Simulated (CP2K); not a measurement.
# Core excitations of acrylonitrile, part 2 of 3

Aim: the absorption lines of gas-phase acrylonitrile (C K and N K edges), atom by atom, and how they depend on functional, basis and the core-level correction.

CP2K 2026.2; core excitations of acrylonitrile by linear-response TDDFT with core-valence separation.

So far. Step 2 (Geometry): The optimisation converged. Bond lengths (Å): C1–C2 1.343, C2–C3 1.427, C3–N4 1.168, C–H 1.089 to 1.092.

## Step 4: GW2X correction, C K edge

Level of this step: core excitations by linear-response TDDFT with core-valence separation, all-electron GAPW, PBEh(45%), GW2X correction of the core level (CP2K).

Changed: GW2X switched on. The orbitals of the earlier run with this functional and basis are copied in, so most of the SCF is skipped.

The input, run.inp:

```
&GLOBAL
  PROJECT mol
  RUN_TYPE ENERGY
  PRINT_LEVEL LOW
  PREFERRED_DIAG_LIBRARY SCALAPACK
&END GLOBAL
&FORCE_EVAL
  &DFT
    BASIS_SET_FILE_NAME EMSL_BASIS_SETS
    POTENTIAL_FILE_NAME POTENTIAL
    AUTO_BASIS RI_XAS MEDIUM
    CHARGE 0
    &MGRID
      CUTOFF 300
      REL_CUTOFF 50
      NGRIDS 5
    &END MGRID
    &QS
      METHOD GAPW
    &END QS
    &POISSON
      PERIODIC NONE
      PSOLVER WAVELET
    &END POISSON
    &SCF
      SCF_GUESS RESTART
      EPS_SCF 1.0E-07
      MAX_SCF 60
    &END SCF
    &XC
      &XC_FUNCTIONAL
        &HYB_GGA_XC_PBEH
          _BETA 0.45
        &END HYB_GGA_XC_PBEH
      &END XC_FUNCTIONAL
      &HF
        FRACTION 0.45
        &MEMORY
          MAX_MEMORY 3000
        &END MEMORY
      &END HF
    &END XC
    &XAS_TDP
      &DONOR_STATES
        DEFINE_EXCITED BY_INDEX
        ATOM_LIST 1 2 3
        STATE_TYPES 1s 1s 1s
        N_SEARCH 4
        LOCALIZE
      &END DONOR_STATES
      TAMM_DANCOFF T
      N_EXCITED 30
      GRID C 150 200
      &KERNEL
        RI_REGION 3
        &XC_FUNCTIONAL
          &HYB_GGA_XC_PBEH
            _BETA 0.45
          &END HYB_GGA_XC_PBEH
        &END XC_FUNCTIONAL
        &EXACT_EXCHANGE
          FRACTION 0.45
        &END EXACT_EXCHANGE
      &END KERNEL
      &GW2X
      &END GW2X
    &END XAS_TDP
    &LOCALIZE
    &END LOCALIZE
  &END DFT
  &SUBSYS
    &CELL
      ABC 13 13 13
      PERIODIC NONE
    &END CELL
    &TOPOLOGY
      &CENTER_COORDINATES
      &END CENTER_COORDINATES
    &END TOPOLOGY
    &COORD
      C    -1.032363    0.256533   -0.015272
      C     0.099160   -0.466320   -0.037586
      C     1.401162    0.108661    0.058734
      N     2.480120    0.548195    0.137375
      H    -1.016850    1.341457    0.078024
      H    -2.001287   -0.234433   -0.090466
      H     0.070058   -1.554092   -0.130809
    &END COORD
    &KIND C
      BASIS_SET aug-cc-pVDZ
      POTENTIAL ALL
    &END KIND
    &KIND N
      BASIS_SET aug-cc-pVDZ
      POTENTIAL ALL
    &END KIND
    &KIND H
      BASIS_SET aug-cc-pVDZ
      POTENTIAL ALL
    &END KIND
  &END SUBSYS
&END FORCE_EVAL
```

Command:

```console
$ OMP_NUM_THREADS=2 cp2k.psmp -i run.inp -o run.out
```

Numbers of over 12 decimals in the logs are rounded to 6 here.

The program printed:

```text
 [... SCF ...]
 Total energy:                                              -170.650760
 [...]
  # Start of calculations for donor state of type 1s for atom   2 of kind C
    The following localized MO(s) have been associated with the donor state(s)
    based on the overlap with the components of a minimal STO basis:
                                             Spin   MO index     overlap(sum)
                                                1          2          0.98953
    The next best overlap for spin 1 is 0.00000 for MO with index    1
    Mulliken population analysis retricted to the associated MO(s) yields:
                                                  Spin  MO index     charge
                                                     1         2      0.989
    - GW2X correction for donor MO with spin  1 and MO index    2:
                             iteration                convergence (eV)
                                     1                       11.215235
                                     2                        1.796685
                                     3                        0.019395
                                     4                        0.000002
      Final GW2X shift for this donor MO (eV):   6.068350
    Calculations done:
    First singlet XAS excitation energy (eV):                287.397664
    Ionization potentials for XPS (GW2X):                    293.737646
  # Start of calculations for donor state of type 1s for atom   3 of kind C
    The following localized MO(s) have been associated with the donor state(s)
    based on the overlap with the components of a minimal STO basis:
                                             Spin   MO index     overlap(sum)
                                                1          3          0.99564
    The next best overlap for spin 1 is 0.00000 for MO with index    1
    Mulliken population analysis retricted to the associated MO(s) yields:
                                                  Spin  MO index     charge
                                                     1         3      0.996
    - GW2X correction for donor MO with spin  1 and MO index    3:
                             iteration                convergence (eV)
[...]
Final GW2X shift for this donor MO (eV):   6.667142
    Calculations done:
    First singlet XAS excitation energy (eV):                288.524341
    Ionization potentials for XPS (GW2X):                    294.056131
  # Computing the RI 3-center Exchange integrals for batch    2(/   2) of 1 atoms of kind: C
  # Start of calculations for donor state of type 1s for atom   1 of kind C
    The following localized MO(s) have been associated with the donor state(s)
    based on the overlap with the components of a minimal STO basis:
                                             Spin   MO index     overlap(sum)
                                                1          4          0.98870
    The next best overlap for spin 1 is 0.00000 for MO with index    1
    Mulliken population analysis retricted to the associated MO(s) yields:
                                                  Spin  MO index     charge
                                                     1         4      0.988
    - GW2X correction for donor MO with spin  1 and MO index    4:
                             iteration                convergence (eV)
[...]
3                        0.029635
                                     4                        0.000005
      Final GW2X shift for this donor MO (eV):   6.099549
    Calculations done:
    First singlet XAS excitation energy (eV):                286.561346
    Ionization potentials for XPS (GW2X):                    293.396943
  !===========================================================================!
  !     End of TDDFPT driven X-rays absorption spectroscopy calculations      !
  !===========================================================================!
 ENERGY| Total FORCE_EVAL ( QS ) energy [hartree]           -169.776957
```

It took 20 s on 2 threads of Arm Neoverse V1, shared host; peak memory 1.3 GiB; 33 s of CPU time.

The closing ENERGY line (-169.777 Ha) differs from the SCF total energy (-170.651 Ha); it is printed after the GW2X step and isn't used here.

Against PBEh(45%) in aug-cc-pVDZ, the leading lines move by +6.10 eV (C1, to 286.56), +6.07 eV (C2, to 287.40) and +6.66 eV (C3, to 288.52).

| atom | GW2X shift (eV) | core ionisation energy (eV) | leading line (eV) | term value (eV) |
| --- | --- | --- | --- | --- |
| C1 | 6.10 | 293.40 | 286.56 | 6.84 |
| C2 | 6.07 | 293.74 | 287.40 | 6.34 |
| C3 | 6.67 | 294.06 | 288.52 | 5.54 |

## Step 5: N K edge, PBEh(45%), aug-cc-pVDZ

One atom of each bonding pattern is excited: N4 (bonded to C).

run.inp, as its differences from that of step 4:

```diff
@@ -45,4 +45,4 @@
         DEFINE_EXCITED BY_INDEX
-        ATOM_LIST 1 2 3
-        STATE_TYPES 1s 1s 1s
+        ATOM_LIST 4
+        STATE_TYPES 1s
         N_SEARCH 4
@@ -52,3 +52,3 @@
       N_EXCITED 30
-      GRID C 150 200
+      GRID N 150 200
       &KERNEL
@@ -64,4 +64,2 @@
       &END KERNEL
-      &GW2X
-      &END GW2X
     &END XAS_TDP
```

The program printed:

```text
 [... SCF ...]
 Total energy:                                              -170.650760
 [...]
  # Start of calculations for donor state of type 1s for atom   4 of kind N
    The following localized MO(s) have been associated with the donor state(s)
    based on the overlap with the components of a minimal STO basis:
                                             Spin   MO index     overlap(sum)
                                                1          1          0.99407
    The next best overlap for spin 1 is 0.00000 for MO with index    1
    Mulliken population analysis retricted to the associated MO(s) yields:
                                                  Spin  MO index     charge
                                                     1         1      0.994
    Calculations done:
    First singlet XAS excitation energy (eV):                394.998416
  !===========================================================================!
  !     End of TDDFPT driven X-rays absorption spectroscopy calculations      !
  !===========================================================================!
 ENERGY| Total FORCE_EVAL ( QS ) energy [hartree]           -170.650760
```

The job ended after 12 s (2 threads; peak memory 1.3 GiB; 18 s of CPU time).

119 basis functions. The leading line of an atom is its first one with 35 % of the strongest within 2.5 eV of its lowest line over the strength cut. The first lines with a strength over 0.0015, states within 0.01 eV together:

| atom | energy (eV) | states | strength, one atom |
| --- | --- | --- | --- |
| N4 (bonded to C) | 395.00 | 1 | 0.0464 |
|  | 395.71 | 1 | 0.0551 |
|  | 400.13 | 1 | 0.0095 |
|  | 401.06 | 1 | 0.0033 |
|  | 401.76 | 1 | 0.0048 |
|  | 402.73 | 2 | 0.0031 |
|  | 403.95 | 1 | 0.0038 |

On this uncorrected scale the thresholds (GW2X ionisation energy less its shift, from the run below) lie at N4 400.9 eV; lines above them are discretised continuum.

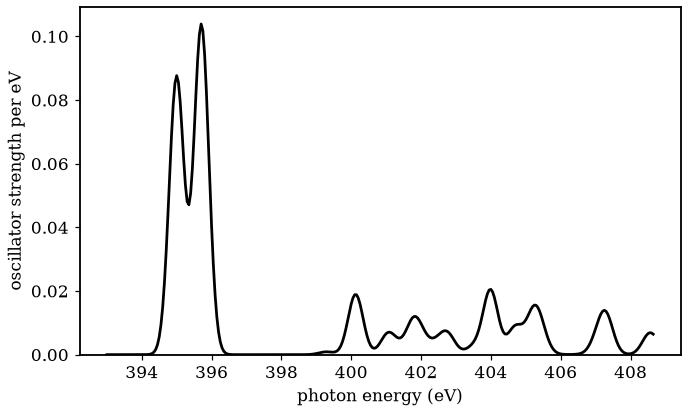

The N K spectrum of all atoms, Gaussian full width 0.5 eV.

## Step 6: GW2X correction, N K edge

Changed: GW2X switched on. The orbitals of the earlier run with this functional and basis are copied in, so most of the SCF is skipped.

run.inp, as its differences from that of step 5:

```diff
@@ -64,2 +64,4 @@
       &END KERNEL
+      &GW2X
+      &END GW2X
     &END XAS_TDP
```

The program printed:

```text
 [... SCF ...]
 Total energy:                                              -170.650760
 [...]
  # Start of calculations for donor state of type 1s for atom   4 of kind N
    The following localized MO(s) have been associated with the donor state(s)
    based on the overlap with the components of a minimal STO basis:
                                             Spin   MO index     overlap(sum)
                                                1          1          0.99407
[...]
4                        0.000090
      Final GW2X shift for this donor MO (eV):   5.310819
    Calculations done:
    First singlet XAS excitation energy (eV):                400.309235
    Ionization potentials for XPS (GW2X):                    406.188289
  !===========================================================================!
  !     End of TDDFPT driven X-rays absorption spectroscopy calculations      !
  !===========================================================================!
 ENERGY| Total FORCE_EVAL ( QS ) energy [hartree]           -169.776957
```

Elapsed: 13 s, on 2 threads; peak memory 1.3 GiB; 20 s of CPU time.

The closing ENERGY line (-169.777 Ha) differs from the SCF total energy (-170.651 Ha); it is printed after the GW2X step and isn't used here.

Against PBEh(45%) in aug-cc-pVDZ, the leading line moves by +5.31 eV, to 400.31 eV.

| atom | GW2X shift (eV) | core ionisation energy (eV) | leading line (eV) | term value (eV) |
| --- | --- | --- | --- | --- |
| N4 | 5.31 | 406.19 | 400.31 | 5.88 |

## Step 7: Another functional, N K edge

Changed: functional from PBEh(45%) to PBEh(60%).

run.inp, as its differences from that of step 5:

```diff
@@ -25,3 +25,3 @@
     &SCF
-      SCF_GUESS RESTART
+      SCF_GUESS ATOMIC
       EPS_SCF 1.0E-07
@@ -32,3 +32,3 @@
         &HYB_GGA_XC_PBEH
-          _BETA 0.45
+          _BETA 0.60
         &END HYB_GGA_XC_PBEH
@@ -36,3 +36,3 @@
       &HF
-        FRACTION 0.45
+        FRACTION 0.6
         &MEMORY
@@ -57,3 +57,3 @@
           &HYB_GGA_XC_PBEH
-            _BETA 0.45
+            _BETA 0.60
           &END HYB_GGA_XC_PBEH
@@ -61,3 +61,3 @@
         &EXACT_EXCHANGE
-          FRACTION 0.45
+          FRACTION 0.6
         &END EXACT_EXCHANGE
```

The program printed:

```text
 [... SCF ...]
 Total energy:                                              -170.659064
 [...]
  # Start of calculations for donor state of type 1s for atom   4 of kind N
    The following localized MO(s) have been associated with the donor state(s)
    based on the overlap with the components of a minimal STO basis:
                                             Spin   MO index     overlap(sum)
                                                1          1          0.99501
    The next best overlap for spin 1 is 0.00000 for MO with index    1
    Mulliken population analysis retricted to the associated MO(s) yields:
                                                  Spin  MO index     charge
                                                     1         1      0.995
    Calculations done:
    First singlet XAS excitation energy (eV):                399.896704
  !===========================================================================!
  !     End of TDDFPT driven X-rays absorption spectroscopy calculations      !
  !===========================================================================!
 ENERGY| Total FORCE_EVAL ( QS ) energy [hartree]           -170.659064
```

Wall time 55 s (2 threads); peak memory 1.3 GiB; 89 s of CPU time.

Against PBEh(45%) in aug-cc-pVDZ, the leading line moves by +4.90 eV, to 399.90 eV; the strength of N4's goes from 0.0464 to 0.0561. The next line of N4 over the strength cut lies 0.47 eV higher, against 0.71.

## Step 8: Another basis, C K edge

Changed: basis from aug-cc-pVDZ to aug-pc-1.

The input, run.inp:

```
&GLOBAL
  PROJECT mol
  RUN_TYPE ENERGY
  PRINT_LEVEL LOW
  PREFERRED_DIAG_LIBRARY SCALAPACK
&END GLOBAL
&FORCE_EVAL
  &DFT
    BASIS_SET_FILE_NAME EMSL_BASIS_SETS
    POTENTIAL_FILE_NAME POTENTIAL
    AUTO_BASIS RI_XAS MEDIUM
    CHARGE 0
    &MGRID
      CUTOFF 300
      REL_CUTOFF 50
      NGRIDS 5
    &END MGRID
    &QS
      METHOD GAPW
    &END QS
    &POISSON
      PERIODIC NONE
      PSOLVER WAVELET
    &END POISSON
    &SCF
      SCF_GUESS ATOMIC
      EPS_SCF 1.0E-07
      MAX_SCF 60
    &END SCF
    &XC
      &XC_FUNCTIONAL
        &HYB_GGA_XC_PBEH
          _BETA 0.45
        &END HYB_GGA_XC_PBEH
      &END XC_FUNCTIONAL
      &HF
        FRACTION 0.45
        &MEMORY
          MAX_MEMORY 3000
        &END MEMORY
      &END HF
    &END XC
    &XAS_TDP
      &DONOR_STATES
        DEFINE_EXCITED BY_INDEX
        ATOM_LIST 1 2 3
        STATE_TYPES 1s 1s 1s
        N_SEARCH 4
        LOCALIZE
      &END DONOR_STATES
      TAMM_DANCOFF T
      N_EXCITED 30
      GRID C 150 200
      &KERNEL
        RI_REGION 3
        &XC_FUNCTIONAL
          &HYB_GGA_XC_PBEH
            _BETA 0.45
          &END HYB_GGA_XC_PBEH
        &END XC_FUNCTIONAL
        &EXACT_EXCHANGE
          FRACTION 0.45
        &END EXACT_EXCHANGE
      &END KERNEL
    &END XAS_TDP
    &LOCALIZE
    &END LOCALIZE
  &END DFT
  &SUBSYS
    &CELL
      ABC 13 13 13
      PERIODIC NONE
    &END CELL
    &TOPOLOGY
      &CENTER_COORDINATES
      &END CENTER_COORDINATES
    &END TOPOLOGY
    &COORD
      C    -1.032363    0.256533   -0.015272
      C     0.099160   -0.466320   -0.037586
      C     1.401162    0.108661    0.058734
      N     2.480120    0.548195    0.137375
      H    -1.016850    1.341457    0.078024
      H    -2.001287   -0.234433   -0.090466
      H     0.070058   -1.554092   -0.130809
    &END COORD
    &KIND C
      BASIS_SET aug-pc-1
      POTENTIAL ALL
    &END KIND
    &KIND N
      BASIS_SET aug-pc-1
      POTENTIAL ALL
    &END KIND
    &KIND H
      BASIS_SET aug-pc-1
      POTENTIAL ALL
    &END KIND
  &END SUBSYS
&END FORCE_EVAL
```

The program printed:

```text
 [... SCF ...]
 Total energy:                                              -170.602692
 [...]
  # Start of calculations for donor state of type 1s for atom   2 of kind C
    The following localized MO(s) have been associated with the donor state(s)
    based on the overlap with the components of a minimal STO basis:
                                             Spin   MO index     overlap(sum)
                                                1          2          0.99051
[...]
Mulliken population analysis retricted to the associated MO(s) yields:
                                                  Spin  MO index     charge
                                                     1         4      0.993
    Calculations done:
    First singlet XAS excitation energy (eV):                280.172682
  !===========================================================================!
  !     End of TDDFPT driven X-rays absorption spectroscopy calculations      !
  !===========================================================================!
 ENERGY| Total FORCE_EVAL ( QS ) energy [hartree]           -170.602692
```

The job ended after 56 s (2 threads; peak memory 1.4 GiB).

Against PBEh(45%) in aug-cc-pVDZ, the leading lines move by -0.29 eV (C1, to 280.17), -0.29 eV (C2, to 281.04) and -0.29 eV (C3, to 281.57); the strength of C1's goes from 0.0547 to 0.0574.

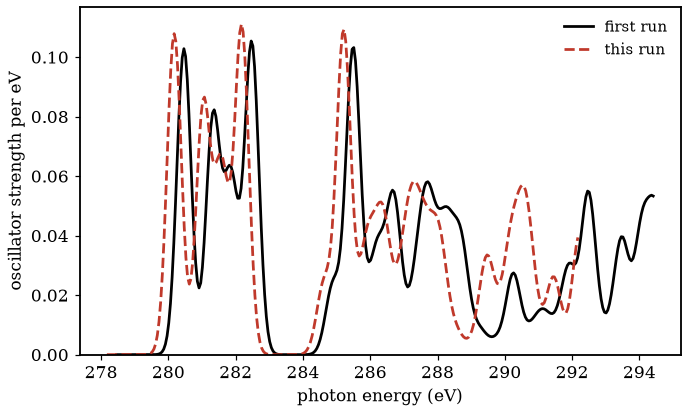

This run beside the first.

## Step 9: Another basis, N K edge

Changed: basis from aug-cc-pVDZ to 6-31G*.

run.inp, as its differences from that of step 5:

```diff
@@ -25,3 +25,3 @@
     &SCF
-      SCF_GUESS RESTART
+      SCF_GUESS ATOMIC
       EPS_SCF 1.0E-07
@@ -87,3 +87,3 @@
     &KIND C
-      BASIS_SET aug-cc-pVDZ
+      BASIS_SET 6-31G*
       POTENTIAL ALL
@@ -91,3 +91,3 @@
     &KIND N
-      BASIS_SET aug-cc-pVDZ
+      BASIS_SET 6-31G*
       POTENTIAL ALL
@@ -95,3 +95,3 @@
     &KIND H
-      BASIS_SET aug-cc-pVDZ
+      BASIS_SET 6-31G*
       POTENTIAL ALL
```

The program printed:

```text
 [... SCF ...]
 Total energy:                                              -170.626022
 [...]
  # Start of calculations for donor state of type 1s for atom   4 of kind N
    The following localized MO(s) have been associated with the donor state(s)
    based on the overlap with the components of a minimal STO basis:
                                             Spin   MO index     overlap(sum)
                                                1          1          0.99595
    The next best overlap for spin 1 is 0.00000 for MO with index    1
    Mulliken population analysis retricted to the associated MO(s) yields:
                                                  Spin  MO index     charge
                                                     1         1      0.996
    Calculations done:
    First singlet XAS excitation energy (eV):                395.085426
  !===========================================================================!
  !     End of TDDFPT driven X-rays absorption spectroscopy calculations      !
  !===========================================================================!
 ENERGY| Total FORCE_EVAL ( QS ) energy [hartree]           -170.626022
```

Run time: 32 s. Hardware: 2 threads; peak memory 1.1 GiB.

(Part 2 of 3 ends here.)

[Banner, clock and machine lines of the logs are left out without a mark of their own.]

[Logs are printed without paths, hosts, clocks, repeated set-up lines and the standing remarks that a program may print on its own settings, such as how far it seeks lower states.]

[Hosts, paths, dates, database ids (printed as entryN), source tags and the programs' standing remarks are cut or masked in the printed files.]
